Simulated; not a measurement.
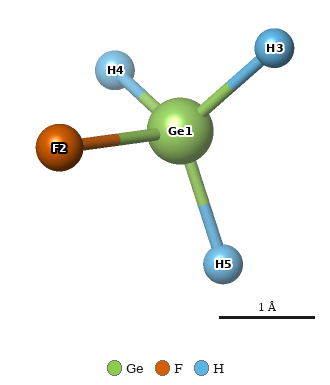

Fig. 1: The starting structure (ball-and-stick view, seen at a tilt; atoms are numbered from 1 in the order of the input). Sticks mark near contacts. Bond lengths as drawn: F–Ge 1.73 Å and Ge–H 1.49 Å.

# Geometry relaxation, with input and output: GeH$_{3}$F

System: GeH$_{3}$F.
Method: HF/STO-3G, RHF.

The geometry comes from this level: GFN2-xTB. Figures and captions count atoms from 1; the log counts them from 0 in places.

What the program printed:
```
The last accepted step is kept in runs//last_step.txt (removed where the run ends without a failure and the disk answers)
Functional definition: HF
  name "HF"
  exchange = exact_x
  correlation = 0
308 factors; integrals over basis functions are off by at most 1.3e-5 eV
mean field evaluation 1: about -58544.8961 eV, gradient 1.6e1 eV
mean field evaluation 2: about -58544.9173 eV, gradient 1.6e1 eV
mean field evaluation 4: about -58546.4154 eV, gradient 1.2e0 eV
mean field evaluation 8: about -58546.4252 eV, gradient 9.4e-6 eV
mean field -58546.42523837 eV, -2151.5414433178 hartree, gradient 2.5e-5 eV, S^2 0.000000; 0 other end points of the search recorded, 0 dependent functions left out
the calculation of the forces begins
reference -58546.42523837 eV, -2151.5414433178 hartree; 22, 22 occupied and 4, 4 virtual orbitals, 308 factors
relax step   1: F+E_penalty+E_count = -58546.42523837 eV  Δ(F+E_penalty+E_count) = +0.000e0 eV  max|allowed force component| = 1.326e0 eV/Å  Δτ_max = 0.0000 Å  (24 SCF iters, accepted)
these checks for a lower state are left out or cut short: starts, cluster_reference, orbital_swaps, neighbouring_geometries, increment
308 factors; integrals over basis functions are off by at most 2.6e-5 eV
mean field evaluation 16: about -58546.5991 eV, gradient 4.2e-6 eV
mean field -58546.59907385 eV, -2151.5478316537 hartree, gradient 4.2e-6 eV, S^2 0.000000; 0 other end points of the search recorded, 0 dependent functions left out
the calculation of the forces begins
reference -58546.59907385 eV, -2151.5478316537 hartree; 22, 22 occupied and 4, 4 virtual orbitals, 308 factors
relax step   2: F+E_penalty+E_count = -58546.59907385 eV  Δ(F+E_penalty+E_count) = -1.738e-1 eV  max|allowed force component| = 6.802e-1 eV/Å  Δτ_max = 0.1159 Å  (26 SCF iters, accepted)
these checks for a lower state are left out or cut short: starts, cluster_reference, orbital_swaps, neighbouring_geometries, increment
308 factors; integrals over basis functions are off by at most 2.2e-5 eV
mean field -58546.63694197 eV, -2151.5492232816 hartree, gradient 2.5e-5 eV, S^2 0.000000; 0 other end points of the search recorded, 0 dependent functions left out
the calculation of the forces begins
reference -58546.63694197 eV, -2151.5492232816 hartree; 22, 22 occupied and 4, 4 virtual orbitals, 308 factors
relax step   3: F+E_penalty+E_count = -58546.63694197 eV  Δ(F+E_penalty+E_count) = -3.787e-2 eV  max|allowed force component| = 5.224e-1 eV/Å  Δτ_max = 0.0513 Å  (20 SCF iters, accepted)
these checks for a lower state are left out or cut short: starts, cluster_reference, orbital_swaps, neighbouring_geometries, increment
308 factors; integrals over basis functions are off by at most 2.0e-5 eV
mean field -58546.64186342 eV, -2151.5494041414 hartree, gradient 4.3e-6 eV, S^2 0.000000; 0 other end points of the search recorded, 0 dependent functions left out
the calculation of the forces begins
reference -58546.64186342 eV, -2151.5494041414 hartree; 22, 22 occupied and 4, 4 virtual orbitals, 308 factors
relax step   4: F+E_penalty+E_count = -58546.64186342 eV  Δ(F+E_penalty+E_count) = -4.921e-3 eV  max|allowed force component| = 1.375e-1 eV/Å  Δτ_max = 0.0116 Å  (21 SCF iters, accepted)
these checks for a lower state are left out or cut short: starts, cluster_reference, orbital_swaps, neighbouring_geometries, increment
308 factors; integrals over basis functions are off by at most 2.0e-5 eV
mean field evaluation 32: about -58546.6105 eV, gradient 2.0e-1 eV
mean field -58546.64209786 eV, -2151.5494127571 hartree, gradient 4.3e-6 eV, S^2 0.000000; 0 other end points of the search recorded, 0 dependent functions left out
the calculation of the forces begins
reference -58546.64209786 eV, -2151.5494127571 hartree; 22, 22 occupied and 4, 4 virtual orbitals, 308 factors
relax step   5: F+E_penalty+E_count = -58546.64209786 eV  Δ(F+E_penalty+E_count) = -2.344e-4 eV  max|allowed force component| = 7.288e-3 eV/Å  Δτ_max = 0.0031 Å  (22 SCF iters, accepted)
these checks for a lower state are left out or cut short: starts, cluster_reference, orbital_swaps, neighbouring_geometries, increment
308 factors; integrals over basis functions are off by at most 2.0e-5 eV
mean field -58546.64209801 eV, -2151.5494127626 hartree, gradient 4.3e-6 eV, S^2 0.000000; 0 other end points of the search recorded, 0 dependent functions left out
the calculation of the forces begins
reference -58546.64209801 eV, -2151.5494127626 hartree; 22, 22 occupied and 4, 4 virtual orbitals, 308 factors
relax step   6: F+E_penalty+E_count = -58546.64209801 eV  Δ(F+E_penalty+E_count) = -1.483e-7 eV  max|allowed force component| = 2.997e-3 eV/Å  Δτ_max = 0.0003 Å  (22 SCF iters, accepted)
these checks for a lower state are left out or cut short: starts, cluster_reference, orbital_swaps, neighbouring_geometries, increment
308 factors; integrals over basis functions are off by at most 2.0e-5 eV
mean field -58546.64209880 eV, -2151.5494127915 hartree, gradient 4.3e-6 eV, S^2 0.000000; 0 other end points of the search recorded, 0 dependent functions left out
the calculation of the forces begins
reference -58546.64209880 eV, -2151.5494127915 hartree; 22, 22 occupied and 4, 4 virtual orbitals, 308 factors
relax step   7: F+E_penalty+E_count = -58546.64209880 eV  Δ(F+E_penalty+E_count) = -7.859e-7 eV  max|allowed force component| = 8.390e-5 eV/Å  Δτ_max = 0.0002 Å  (22 SCF iters, accepted)
308 factors; integrals over basis functions are off by at most 2.0e-5 eV
mean field evaluation 64: about -58546.6433 eV, gradient 1.2e-1 eV
```

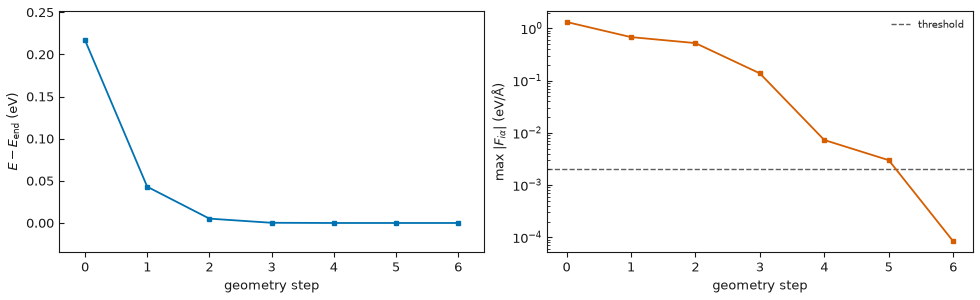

Fig. 2: Progress of the relaxation, step by step (the first geometry is step 0 here and step 1 in the log).

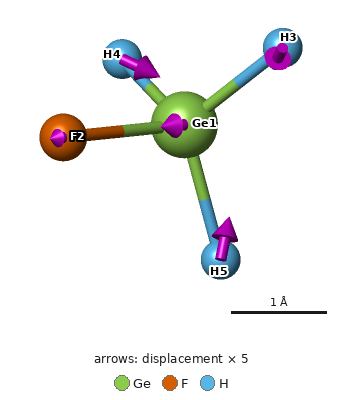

Fig. 3: The starting structure with the displacements as pink arrows, magnified 5 times (ball-and-stick view, seen at a tilt). The two geometries are laid on each other by the best rigid fit. H5 moves most after the best rigid fit: 0.096 Å. Largest moves by element: H 0.096 Å, Ge 0.068 Å, F 0.039 Å. Among the contacts that change: Ge1–H3 1.493 → 1.436 Å, Ge1–F2 1.735 → 1.705 Å. Among the angles that change: F2–Ge1–H3 103.4° → 108.2°, H3–Ge1–H4 114.7° → 110.7°. Over 6 geometry steps the energy falls by 0.217 eV. Largest force component: 1.3 eV/Å at the start, under 0.0001 eV/Å at the end. (Atoms are counted from 1 in the order of the input.)

```
mean field -58546.64209880 eV, -2151.5494127915 hartree, gradient 4.3e-6 eV, S^2 0.000000; 1 other end points of the search recorded, 0 dependent functions left out
the calculation of the forces begins
reference -58546.64209880 eV, -2151.5494127915 hartree; 22, 22 occupied and 4, 4 virtual orbitals, 308 factors
Total energy: -58546.64209880 eV, -2151.5494127915 hartree
Atom 0 at    -0.000465     0.000833    -0.071636 Å, force    -0.000006    -0.000011     0.000001 eV/Å
Atom 1 at     0.010607    -0.018995     1.633414 Å, force     0.000005     0.000013    -0.000037 eV/Å
Atom 2 at     1.360322     0.010527    -0.529400 Å, force    -0.000082    -0.000009     0.000016 eV/Å
Atom 3 at    -0.689015     1.184765    -0.502432 Å, force     0.000035    -0.000077     0.000018 eV/Å
Atom 4 at    -0.681450    -1.177130    -0.529946 Å, force     0.000049     0.000084     0.000001 eV/Å
Dipole moment:    -0.001613     0.002890    -0.248556 e Å
```

Trajectory as extended XYZ (Å, eV, eV/Å), 7 frames, from step=1 to step=7:
```
5
Properties=species:S:1:pos:R:3:forces:R:3 step=1 energy=-58546.42524
Ge   -0.0013    0.0007   -0.1397    0.0166   0.0009   1.2824
F     0.0103   -0.0182    1.5949   -0.0052   0.0028  -0.6814
H     1.4486    0.0117   -0.4946   -1.3262  -0.0125  -0.1909
H    -0.7318    1.2607   -0.4655    0.6550  -1.1443  -0.2200
H    -0.7258   -1.2550   -0.4950    0.6597   1.1532  -0.1901
5
Properties=species:S:1:pos:R:3:forces:R:3 step=2 energy=-58546.59907
Ge   -0.0001    0.0009   -0.0352   -0.0062  -0.0003  -0.5048
F     0.0109   -0.0199    1.6868   -0.0037   0.0107  -0.6802
H     1.3545    0.0101   -0.5593   -0.2262   0.0002   0.3967
H    -0.6870    1.1802   -0.5326    0.1225  -0.2016   0.3932
H    -0.6784   -1.1713   -0.5597    0.1136   0.1910   0.3951
5
Properties=species:S:1:pos:R:3:forces:R:3 step=3 energy=-58546.63694
Ge   -0.0003    0.0009   -0.0570   -0.0035   0.0041  -0.5224
F     0.0106   -0.0190    1.6355    0.0023  -0.0032   0.3319
H     1.3518    0.0102   -0.5349    0.0891   0.0021   0.0631
H    -0.6851    1.1774   -0.5081   -0.0424   0.0770   0.0649
H    -0.6770   -1.1694   -0.5355   -0.0455  -0.0800   0.0626
5
Properties=species:S:1:pos:R:3:forces:R:3 step=4 energy=-58546.64186
Ge   -0.0005    0.0008   -0.0686   -0.0007   0.0015  -0.1375
F     0.0106   -0.0190    1.6333    0.0005  -0.0010   0.0817
H     1.3599    0.0105   -0.5304   -0.0093  -0.0003   0.0187
H    -0.6888    1.1844   -0.5034    0.0047  -0.0082   0.0184
H    -0.6813   -1.1768   -0.5309    0.0048   0.0080   0.0187
5
Properties=species:S:1:pos:R:3:forces:R:3 step=5 energy=-58546.64210
Ge   -0.0005    0.0008   -0.0717    0.0001  -0.0001   0.0073
F     0.0106   -0.0190    1.6336    0.0000   0.0001  -0.0066
H     1.3602    0.0105   -0.5294    0.0015   0.0000  -0.0002
H    -0.6890    1.1847   -0.5025   -0.0008   0.0013  -0.0002
H    -0.6814   -1.1771   -0.5300   -0.0007  -0.0013  -0.0002
5
Properties=species:S:1:pos:R:3:forces:R:3 step=6 energy=-58546.64210
Ge   -0.0005    0.0008   -0.0717    0.0000   0.0000  -0.0027
F     0.0106   -0.0190    1.6333    0.0000   0.0000   0.0022
H     1.3605    0.0105   -0.5293   -0.0030   0.0001   0.0002
H    -0.6891    1.1849   -0.5024    0.0016  -0.0026   0.0001
H    -0.6815   -1.1773   -0.5299    0.0014   0.0025   0.0002
5
Properties=species:S:1:pos:R:3:forces:R:3 step=7 energy=-58546.64210
Ge   -0.0005    0.0008   -0.0716    0.0000   0.0000   0.0000
F     0.0106   -0.0190    1.6334    0.0000   0.0000   0.0000
H     1.3603    0.0105   -0.5294   -0.0001   0.0000   0.0000
H    -0.6890    1.1848   -0.5024    0.0000  -0.0001   0.0000
H    -0.6815   -1.1771   -0.5299    0.0000   0.0001   0.0000
```

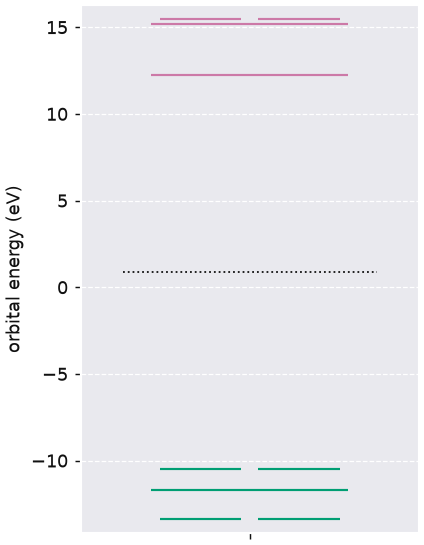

Fig. 4: Orbital energies near the frontier; the dotted line parts filled from empty levels, and levels within 0.02 eV of each other stand side by side. Highest filled −10.51 eV, lowest empty 12.27 eV, 22.78 eV apart.

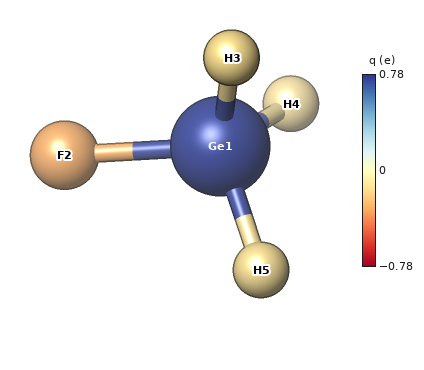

Fig. 5: Mulliken charges, as the colour of each atom (ball-and-stick view, seen at a tilt; atoms are numbered from 1 in the order of the input). By element: Ge +0.74, F −0.31 and H −0.14 e.

This output came from the following input.

The input:
```yaml
crystal:
  periodic: [false, false, false]
  atoms:
    - {symbol: Ge, position_ang: [-0.001260, 0.000720, -0.139740]}
    - {symbol: F, position_ang: [0.010260, -0.018210, 1.594920]}
    - {symbol: H, position_ang: [1.448570, 0.011740, -0.494610]}
    - {symbol: H, position_ang: [-0.731820, 1.260740, -0.465520]}
    - {symbol: H, position_ang: [-0.725750, -1.254990, -0.495050]}
basis:
  gaussian: {orbitals: STO-3G}
hamiltonian: {xc: hf}
relax: {f_tol: 0.002}
output: {orbitals: {seedname: orbitals}}
```

Launched with:
```bash
dft run run.yaml --threads 1 --pin off --max-ram 2610MiB --events-out events.jsonl --progress --plain --runs-dir runs
```

Key numbers:

- outcome: converged
- total energy: −2151.549413 hartree
- basis functions: 26
- largest force: 0.000 eV/Å
- SCF solution under orbital rotations: stable
- HOMO: −10.51 eV
- LUMO: 12.27 eV
- dipole moment: 1.19 D
- hardware: 1 thread of Intel Xeon (Sapphire Rapids), 176 GiB of memory available, shared host
- wall time: 3.6 s
- peak memory: 0.1 GiB
